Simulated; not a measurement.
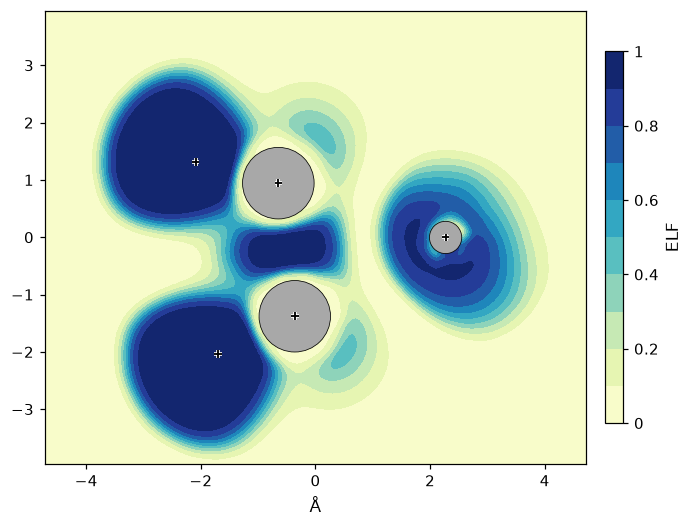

The electron localisation function on a plane through atoms (crosses mark nuclei in the plane; grey discs cover the cores).

All numbers below come from an electronic-structure code, RKS PBE0-D4/def2-TZVPP.

Candidates:
A. H6Si2···H2O···H2O
B. CH5AlBrF
C. Cl2FH2Si···NH4

> Which system is this?

Candidate A: H6Si2···H2O···H2O on the plane of atoms H4, Si1 and Si5, which holds Si, H and O. Si–Si (2.34 Å): the ELF peaks at about 1 between the atoms (a shared electron pair). Si–H (1.49 Å): the ELF climbs to about 1 towards the hydrogen, as it does in any bond to H.

Run times: 3 timed runs behind this (PBE0-D4/def2-TZVPP) needed 1.1 to 3.7 s of wall time each, on 4 to 8 threads of various AMD EPYC and Arm Neoverse processors. Shared hosts; development build.
